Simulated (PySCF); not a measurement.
**[CHO2]− (formate(1-)): CCSDT/STO-3G**

What is the vertical singlet–triplet gap of [CHO2]− (formate(1-)) at CCSDT/STO-3G? 

The calculation is run with PySCF 2.14.0.

5 further runs of the same task are left out: 5 set aside as unsound or not needed.

## Step 1: The system as given

[CHO2]−: 4 atoms, total charge -1, spin state singlet. As SMILES, `O=C[O-]`. Geometry: relaxed at GFN2-xTB.

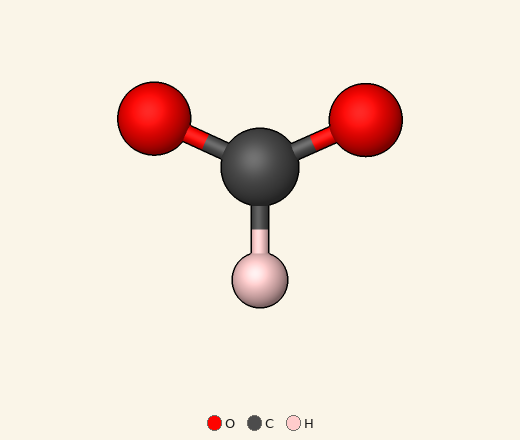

Viewed from a chosen angle; oxygen red, carbon dark grey, hydrogen pink.

## Step 2: The energy at CCSDT/STO-3G

File job.py:

```python
from pyscf import gto, cc

mol = gto.M(
    atom='''
O       -1.175990       0.014290       0.420220
C       -0.016140      -0.039450       0.015480
O        0.782030      -0.972240      -0.052910
H        0.410090       0.997400      -0.382790
''',
    basis='sto-3g',
    verbose=4,
    charge=-1,
    spin=0,
    max_memory=1860,
)

hf = mol.RHF()
hf.conv_tol = 1e-10
hf.kernel()
if not hf.converged:
    hf = hf.newton().run(hf.mo_coeff, hf.mo_occ)

mycc = cc.CCSDT(hf, frozen=3)
mycc.kernel()
e_final = mycc.e_tot
print('E = %.10f Eh' % e_final)
```

Launch:

```console
$ OMP_NUM_THREADS=1 python job.py
```

Output:

```text
PySCF version 2.14.0

[INPUT] num. atoms = 4
[INPUT] num. electrons = 24
[INPUT] charge = -1
[INPUT] spin (= nelec alpha-beta = 2S) = 0
[INPUT] symmetry False subgroup None
[INPUT] Mole.unit = angstrom
[INPUT] Symbol           X                Y                Z      unit          X                Y                Z       unit  Magmom
[INPUT]  1 O     -1.175990000000   0.014290000000   0.420220000000 AA   -2.222299025227   0.027004186320   0.794100712065 Bohr   0.0
[INPUT]  2 C     -0.016140000000  -0.039450000000   0.015480000000 AA   -0.030500179650  -0.074549695614   0.029252960408 Bohr   0.0
[INPUT]  3 O      0.782030000000  -0.972240000000  -0.052910000000 AA    1.477822521194  -1.837267327347  -0.099985409251 Bohr   0.0
[INPUT]  4 H      0.410090000000   0.997400000000  -0.382790000000 AA    0.774957786423   1.884812836641  -0.723368263222 Bohr   0.0

nuclear repulsion = 63.2512556303716
number of shells = 10
number of NR pGTOs = 48
number of NR cGTOs = 16
basis = sto-3g
ecp = {}

[... 37 lines left out ...]
converged SCF energy = -185.451462857489
[... 16 lines left out ...]
WARN: A large `blksize` is being used, which may cause large memory consumption
[... 12 lines left out ...]
Init t2, MP2 energy = -185.598213172174  E_corr(MP2) -0.146750314685
[... 15 lines left out ...]
RCCSDT converged
[... 3 lines left out ...]
E = -185.6244985025 Eh
```

It took 1.6 s on 1 thread of Arm Neoverse V1, shared host; peak memory 0.12 GiB.

## Step 3: The triplet at the same level

File job.py:

```python
from pyscf import gto, scf, cc

mol = gto.M(
    atom='O -1.175990 0.014290 0.420220; C -0.016140 -0.039450 0.015480; O 0.782030 -0.972240 -0.052910; H 0.410090 0.997400 -0.382790',
    basis='sto-3g',
    charge=-1,
    max_memory=1860,
    verbose=3,
    spin=2,
)

myscf = scf.UHF(mol)
myscf.conv_tol = 1e-10
myscf.kernel()
if not myscf.converged:
    myscf = myscf.newton().run(myscf.mo_coeff, myscf.mo_occ)

mycc = cc.CCSDT(myscf, frozen=3)
mycc.kernel()
e_tot = mycc.e_tot
print(f'total energy: {e_tot:.8f} hartree')
```

Launch:

```console
$ OMP_NUM_THREADS=1 python job.py
```

Output:

```text
WARN: HOMO 0.183870645778349 >= LUMO -0.268296895550758

converged SCF energy = -185.241032729599  <S^2> = 2.0173052  2S+1 = 3.0115147
_make_eris_incore_UCCSDT

WARN: A large `blksize_v_aaa` is being used, which may cause large memory consumption
      for storing contraction intermediates. If memory is sufficient, consider using
      `pyscf.cc.uccsdt_highm.UCCSDT` instead.

WARN: A large `blksize_v_aab` is being used, which may cause large memory consumption
      for storing contraction intermediates. If memory is sufficient, consider using
      `pyscf.cc.uccsdt_highm.UCCSDT` instead.

UCCSDT converged
E(UCCSDT) = -185.3952845529534   E_corr = -0.154251823354383
E_corr(same-spin) = -0.0585694916884628
E_corr(oppo-spin) = -0.0956823316659202
total energy: -185.39528455 hartree
```

Run time: 2.9 s. Hardware: 1 thread of Arm Neoverse V1, shared host; peak memory 0.11 GiB.

## Step 4: Summary of results

Level: CCSDT/STO-3G, 3 core orbitals frozen.

| quantity | value |
| --- | --- |
| singlet: total energy | -185.62450 Eh |
| singlet: HOMO energy (Hartree–Fock orbitals) | 2.13 eV |
| singlet: LUMO energy (Hartree–Fock orbitals) | 18.99 eV |
| singlet: HOMO–LUMO gap (to an unbound level, set by the basis) | 16.85 eV |
| singlet: correlation energy (3 core orbitals frozen) | -173.0 mEh |
| singlet: T1 diagnostic | 0.017 |
| triplet: total energy | -185.39528 Eh |
| triplet: HOMO energy (Hartree–Fock orbitals) (highest over α and β) | 6.95 eV |
| triplet: LUMO energy (Hartree–Fock orbitals) (lowest over α and β) | 13.22 eV |
| triplet: correlation energy (3 core orbitals frozen) | -154.3 mEh |
| triplet: ⟨S²⟩ of the reference determinant | 2.017 |
| triplet: T1 diagnostic | 0.020 |
| vertical energy of the triplet above the singlet | 6.237 eV |

What this shows: At this shape the triplet lies 6.24 eV (144 kcal/mol) above the singlet. For an anion a state so high probably lies above electron detachment. In a minimal basis such a difference can be off by several eV, whatever the method. The HOMO (singlet) lies at positive energy, 2.13 eV: the electron is unbound at this level or held by a compact basis; values depend on the basis. The HOMO (triplet) lies at positive energy, 6.95 eV: the electron is unbound at this level or held by a compact basis; values depend on the basis.
